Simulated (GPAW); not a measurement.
# H₂ in line between two In chains: one junction, four ways to compute it

The conductance of H₂ in line between two In chains at zero bias, for electrons of each energy, on one geometry (GPAW), by PBE and DZP basis; PBE and SZP basis; PBE and SZ basis; revPBE and DZP basis. SZ, SZP and DZP are atomic-orbital bases of growing size. The atoms stand where they were built, without relaxation. Spin–orbit coupling is left out. Both spins are treated alike.

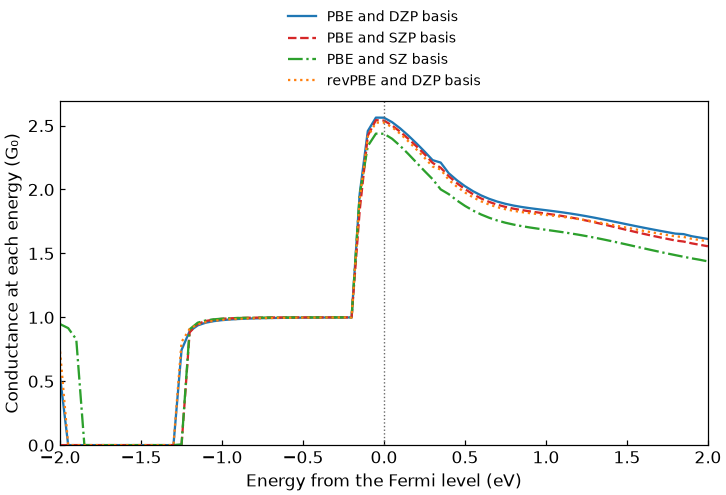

| run | conductance at the Fermi level (G₀ = 2e²/h) |
| --- | --- |
| PBE and DZP basis | 2.56 |
| PBE and SZP basis | 2.54 |
| PBE and SZ basis | 2.44 |
| revPBE and DZP basis | 2.52 |

At the Fermi level the conductances lie within 6 % of each other. The largest difference from the first one anywhere in the window is 0.92 G₀.

Wall times in the study that this comes from, which may hold more runs than are used here (GPAW, transmission, In5H, 12 atoms, k-mesh 1×1×3, transverse mesh 1×1), all on 1 thread of AMD EPYC 7R43 (Zen 3), shared host:

| level | basis | wall time |
| --- | --- | --- |
| PBE, LCAO | dzp | 2 min |
| PBE, LCAO | szp(dzp) | 99 s |
| PBE, LCAO | sz(dzp) | 67 s |
| revPBE, LCAO | dzp | 1.8 min |
